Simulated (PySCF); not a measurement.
# BH4−: NMR shifts at several levels of theory, part 2 of 2

PySCF 2.14.0. Atoms count from 0.

### Step 8. Shielding tensors: BP86/pcSseg-2

What the job is given:

```
{"job": {"kind": "nmr", "xc": "BP86", "basis": "pcSseg-2", "pop": false}, "charge": -1, "multiplicity": 1}
B      0.003479     0.001115    -0.006871
H     -0.797952    -0.835735    -0.482061
H      0.168810    -0.225522     1.213668
H     -0.459399     1.154941    -0.158265
H      1.102302    -0.089099    -0.600840
```

Method: GIAO BP86/pcSseg-2 NMR shielding, non-relativistic, gas phase.

The log of the run:

```text
coarse grid: 3568 points
cycle   1  E = -27.1556618711  dE = -2.372e-01  |g| = 5.018e-01  |ddm| = 1.166e+00
cycle   2  E = -27.0356182220  dE =  1.200e-01  |g| = 7.243e-01  |ddm| = 1.304e+00
cycle   3  E = -27.2630078369  dE = -2.274e-01  |g| = 2.121e-02  |ddm| = 8.529e-01
cycle   4  E = -27.2632786213  dE = -2.708e-04  |g| = 2.714e-03  |ddm| = 5.132e-02
cycle   5  E = -27.2632810950  dE = -2.474e-06  |g| = 5.952e-04  |ddm| = 3.127e-03
final grid: 32696 points
cycle   6  E = -27.2684729297  dE = -1.685e-05  |g| = 6.894e-04  |ddm| = 1.605e-02
cycle   7  E = -27.2684730541  dE = -1.245e-07  |g| = 1.907e-04  |ddm| = 1.182e-03
cycle   8  E = -27.2684730677  dE = -1.351e-08  |g| = 3.619e-05  |ddm| = 2.603e-04
cycle   9  E = -27.2684730681  dE = -4.431e-10  |g| = 1.508e-05  |ddm| = 6.513e-05
converged SCF energy = -27.2684730681

GIAO shielding tensors (ppm)
atom      isotropic    diamagn.    paramagn.     s11        s22        s33       span
  0 B      150.048     185.377     -35.329    150.047    150.047    150.051      0.004
  1 H       31.527      29.606       1.921     30.386     30.386     33.809      3.423
  2 H       31.527      29.605       1.922     30.386     30.386     33.809      3.423
  3 H       31.527      29.606       1.921     30.386     30.386     33.809      3.423
  4 H       31.527      29.608       1.919     30.386     30.386     33.809      3.423
```

Wall time 2.3 s (1 thread, shared host).

This run: δ B0 -56.7, H1 -0.29 ppm (means over like atoms).

### Step 9. Shielding tensors: OPBE/pcSseg-2

What the job is given:

```
{"job": {"kind": "nmr", "xc": "OPBE", "basis": "pcSseg-2", "pop": false}, "charge": -1, "multiplicity": 1}
B      0.003479     0.001115    -0.006871
H     -0.797952    -0.835735    -0.482061
H      0.168810    -0.225522     1.213668
H     -0.459399     1.154941    -0.158265
H      1.102302    -0.089099    -0.600840
```

With the program's defaults for keys left out, this is: GIAO OPBE/pcSseg-2 NMR shielding, non-relativistic, gas phase.

The log of the run:

```text
coarse grid: 3568 points
cycle   1  E = -27.1361738548  dE = -2.310e-01  |g| = 4.975e-01  |ddm| = 1.186e+00
cycle   2  E = -27.0030389317  dE =  1.331e-01  |g| = 7.181e-01  |ddm| = 1.364e+00
cycle   3  E = -27.2425257292  dE = -2.395e-01  |g| = 2.329e-02  |ddm| = 9.125e-01
cycle   4  E = -27.2426734770  dE = -1.477e-04  |g| = 2.988e-03  |ddm| = 3.840e-02
cycle   5  E = -27.2426763089  dE = -2.832e-06  |g| = 5.429e-04  |ddm| = 3.255e-03
final grid: 32696 points
cycle   6  E = -27.2469218831  dE = -6.567e-05  |g| = 1.086e-02  |ddm| = 3.580e-02
cycle   7  E = -27.2468806931  dE =  4.119e-05  |g| = 1.498e-02  |ddm| = 2.303e-02
cycle   8  E = -27.2469636468  dE = -8.295e-05  |g| = 2.343e-04  |ddm| = 1.349e-02
cycle   9  E = -27.2469636742  dE = -2.748e-08  |g| = 4.851e-05  |ddm| = 4.310e-04
cycle  10  E = -27.2469636755  dE = -1.300e-09  |g| = 3.424e-06  |ddm| = 6.953e-05
cycle  11  E = -27.2469636755  dE = -3.091e-12  |g| = 1.306e-06  |ddm| = 6.589e-06
converged SCF energy = -27.2469636755

GIAO shielding tensors (ppm)
atom      isotropic    diamagn.    paramagn.     s11        s22        s33       span
  0 B      152.653     187.767     -35.114    152.651    152.652    152.655      0.004
  1 H       31.551      30.023       1.528     30.416     30.416     33.819      3.403
  2 H       31.551      30.023       1.528     30.416     30.416     33.819      3.403
  3 H       31.550      30.022       1.528     30.416     30.416     33.819      3.403
  4 H       31.551      30.023       1.528     30.416     30.417     33.820      3.403
```

Run time: 2.5 s. Hardware: 1 thread, shared host.

Key values: δ B0 -54.9, H1 -0.35 ppm (means over like atoms).

### Step 10. Shielding tensors: B97-D/pcSseg-2

What the job is given:

```
{"job": {"kind": "nmr", "xc": "B97-D", "basis": "pcSseg-2", "pop": false}, "charge": -1, "multiplicity": 1}
B      0.003479     0.001115    -0.006871
H     -0.797952    -0.835735    -0.482061
H      0.168810    -0.225522     1.213668
H     -0.459399     1.154941    -0.158265
H      1.102302    -0.089099    -0.600840
```

With the program's defaults for keys left out, this is: GIAO B97-D/pcSseg-2 NMR shielding, non-relativistic, gas phase.

The log of the run:

```text
coarse grid: 3568 points
cycle   1  E = -27.1519861301  dE = -2.419e-01  |g| = 4.693e-01  |ddm| = 1.172e+00
cycle   2  E = -27.0453215408  dE =  1.067e-01  |g| = 6.836e-01  |ddm| = 1.265e+00
cycle   3  E = -27.2501384873  dE = -2.048e-01  |g| = 1.686e-02  |ddm| = 8.031e-01
cycle   4  E = -27.2502594444  dE = -1.210e-04  |g| = 2.027e-03  |ddm| = 3.196e-02
cycle   5  E = -27.2502608970  dE = -1.453e-06  |g| = 5.204e-04  |ddm| = 3.207e-03
final grid: 32696 points
cycle   6  E = -27.2535447366  dE = -2.902e-05  |g| = 1.233e-03  |ddm| = 2.011e-02
cycle   7  E = -27.2535447773  dE = -4.072e-08  |g| = 9.282e-04  |ddm| = 1.749e-03
cycle   8  E = -27.2535450237  dE = -2.464e-07  |g| = 3.498e-04  |ddm| = 1.109e-03
cycle   9  E = -27.2535450715  dE = -4.775e-08  |g| = 3.741e-05  |ddm| = 3.613e-04
cycle  10  E = -27.2535450721  dE = -5.933e-10  |g| = 9.185e-06  |ddm| = 5.156e-05
converged SCF energy = -27.2535450721

GIAO shielding tensors (ppm)
atom      isotropic    diamagn.    paramagn.     s11        s22        s33       span
  0 B      149.350     185.245     -35.896    149.348    149.349    149.352      0.004
  1 H       31.672      29.890       1.782     30.602     30.602     33.813      3.211
  2 H       31.673      29.890       1.783     30.602     30.602     33.813      3.211
  3 H       31.672      29.890       1.782     30.602     30.602     33.813      3.211
  4 H       31.673      29.892       1.781     30.602     30.602     33.813      3.211
```

It took 2.3 s on 1 thread, shared host.

In short: δ B0 -53.0, H1 -0.28 ppm (means over like atoms).

### Step 11. Shielding tensors: BHandHLYP/pcSseg-2

What the job is given:

```
{"job": {"kind": "nmr", "xc": "BHandHLYP", "basis": "pcSseg-2", "pop": false}, "charge": -1, "multiplicity": 1}
B      0.003479     0.001115    -0.006871
H     -0.797952    -0.835735    -0.482061
H      0.168810    -0.225522     1.213668
H     -0.459399     1.154941    -0.158265
H      1.102302    -0.089099    -0.600840
```

Level: GIAO BHandHLYP/pcSseg-2 NMR shielding, non-relativistic, gas phase.

The log of the run:

```text
coarse grid: 3568 points
cycle   1  E = -27.1910236372  dE = -3.196e-01  |g| = 3.229e-01  |ddm| = 1.111e+00
cycle   2  E = -27.2168757794  dE = -2.585e-02  |g| = 2.398e-01  |ddm| = 6.438e-01
cycle   3  E = -27.2382851322  dE = -2.141e-02  |g| = 6.877e-03  |ddm| = 2.175e-01
cycle   4  E = -27.2383098604  dE = -2.473e-05  |g| = 5.156e-04  |ddm| = 1.813e-02
cycle   5  E = -27.2383100421  dE = -1.817e-07  |g| = 7.330e-05  |ddm| = 1.751e-03
final grid: 32696 points
cycle   6  E = -27.2415169655  dE = -3.867e-06  |g| = 6.850e-04  |ddm| = 8.075e-03
cycle   7  E = -27.2415170548  dE = -8.933e-08  |g| = 4.829e-04  |ddm| = 1.229e-03
cycle   8  E = -27.2415171354  dE = -8.060e-08  |g| = 2.403e-05  |ddm| = 4.376e-04
cycle   9  E = -27.2415171357  dE = -2.902e-10  |g| = 2.240e-06  |ddm| = 7.258e-05
converged SCF energy = -27.2415171357

GIAO shielding tensors (ppm)
atom      isotropic    diamagn.    paramagn.     s11        s22        s33       span
  0 B      151.077     182.203     -31.125    151.076    151.077    151.079      0.004
  1 H       31.652      29.573       2.079     30.414     30.414     34.130      3.716
  2 H       31.652      29.571       2.081     30.414     30.414     34.130      3.716
  3 H       31.652      29.573       2.079     30.413     30.414     34.129      3.716
  4 H       31.653      29.576       2.077     30.414     30.414     34.130      3.716
```

It took 1.6 s on 1 thread, shared host.

Key values: δ B0 -47.5, H1 -0.20 ppm (means over like atoms).

### Step 12. Nuclear shieldings: LC-wPBE/pcSseg-2

What the job is given:

```
{"job": {"kind": "nmr", "xc": "LC-wPBE", "basis": "pcSseg-2", "pop": false}, "charge": -1, "multiplicity": 1}
B      0.003479     0.001115    -0.006871
H     -0.797952    -0.835735    -0.482061
H      0.168810    -0.225522     1.213668
H     -0.459399     1.154941    -0.158265
H      1.102302    -0.089099    -0.600840
```

Method: GIAO LC-wPBE/pcSseg-2 NMR shielding, non-relativistic, gas phase.

The log of the run:

```text
coarse grid: 3568 points
cycle   1  E = -27.2094567761  dE = -3.314e-01  |g| = 2.769e-01  |ddm| = 1.103e+00
cycle   2  E = -27.2397041969  dE = -3.025e-02  |g| = 1.383e-01  |ddm| = 4.459e-01
cycle   3  E = -27.2456113823  dE = -5.907e-03  |g| = 1.263e-02  |ddm| = 1.098e-01
cycle   4  E = -27.2457167936  dE = -1.054e-04  |g| = 1.937e-03  |ddm| = 3.928e-02
cycle   5  E = -27.2457193080  dE = -2.514e-06  |g| = 2.225e-04  |ddm| = 8.166e-03
final grid: 32696 points
cycle   6  E = -27.2492470055  dE = -2.056e-05  |g| = 1.532e-03  |ddm| = 1.530e-02
cycle   7  E = -27.2492475048  dE = -4.993e-07  |g| = 6.472e-04  |ddm| = 1.808e-03
cycle   8  E = -27.2492476393  dE = -1.345e-07  |g| = 8.986e-05  |ddm| = 5.887e-04
cycle   9  E = -27.2492476438  dE = -4.550e-09  |g| = 1.716e-05  |ddm| = 2.280e-04
cycle  10  E = -27.2492476441  dE = -2.428e-10  |g| = 1.652e-06  |ddm| = 9.264e-05
converged SCF energy = -27.2492476441

GIAO shielding tensors (ppm)
atom      isotropic    diamagn.    paramagn.     s11        s22        s33       span
  0 B      153.554     183.141     -29.588    153.552    153.554    153.556      0.004
  1 H       31.562      29.412       2.150     30.224     30.224     34.239      4.016
  2 H       31.562      29.410       2.152     30.224     30.224     34.239      4.016
  3 H       31.562      29.412       2.150     30.223     30.224     34.239      4.015
  4 H       31.563      29.415       2.148     30.224     30.224     34.240      4.016
```

Wall time 3 s (1 thread, shared host).

This run: δ B0 -54.6, H1 -0.25 ppm (means over like atoms).

### Step 13. Comparing the runs: NMR shifts

Shifts (ppm), means over like atoms, with basis size and wall time:

```csv
run,H1,B0,functions,time
OPBE/pcSseg-1,-0.31,-52.4,37,0.8 s
B97-D/pcSseg-1,-0.28,-49.7,37,0.7 s
BHandHLYP/pcSseg-1,-0.22,-45.5,37,0.6 s
LC-wPBE/pcSseg-1,-0.23,-52.4,37,1.1 s
LDA/pcSseg-2,-0.44,-62.3,92,1.7 s
BLYP/pcSseg-2,-0.27,-56.2,92,2.4 s
BP86/pcSseg-2,-0.29,-56.7,92,2.3 s
OPBE/pcSseg-2,-0.35,-54.9,92,2.5 s
B97-D/pcSseg-2,-0.28,-53.0,92,2.3 s
BHandHLYP/pcSseg-2,-0.20,-47.5,92,1.6 s
LC-wPBE/pcSseg-2,-0.25,-54.6,92,3 s
```

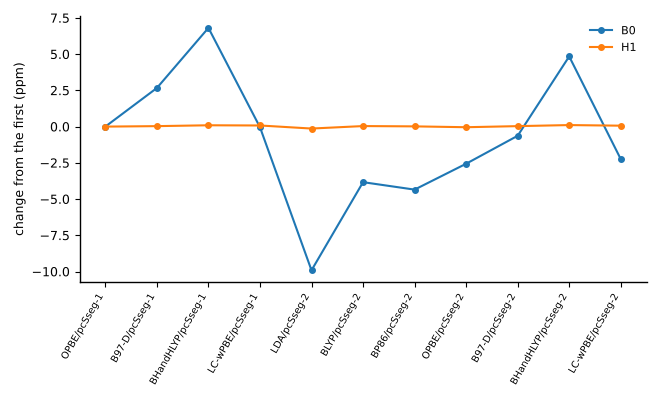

How the tabulated atoms move from run to run.

### Step 14. What came out

This closing draws on all 2 parts.

| quantity | value |
| --- | --- |
| 1H shifts against TMS (OPBE/pcSseg-1, means over atoms taken as alike) | -0.31 ppm |
| 11B shifts against BF3·OEt2 (OPBE/pcSseg-1) | -52.4 ppm |
| range of the shift of B0 | -62.3 to -45.5 ppm |

**Reading.** Single values in the summary come from the first run of each kind that ended normally (OPBE/pcSseg-1), which need not be the best level. Across the 11 runs the shift of B0 moves most, between -62.3 (LDA/pcSseg-2) and -45.5 ppm (BHandHLYP/pcSseg-1). Most of that comes from the computed reference, not from the atom's own shielding.
